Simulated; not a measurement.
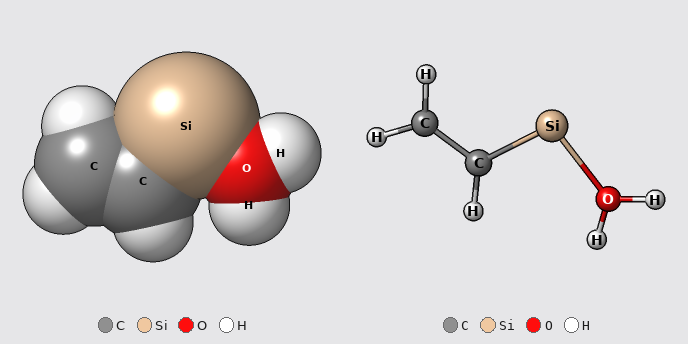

Both panels show the same species.

Charge +1, singlet. The computed structure is the end point of a PBE-D4/def2-SVP optimisation. No frequency run is at hand to confirm it as a minimum.

What does the picture show?

Formula C2H5OSi(+). All atoms lie on one plane. Coordination: 2 C trigonal planar; 1 Si bent; 1 O trigonal planar.

The run behind this (9 atoms in its input) needed 41 s of wall time on 2 threads of Arm Neoverse V1. The host was shared with other jobs. The program was a development build.
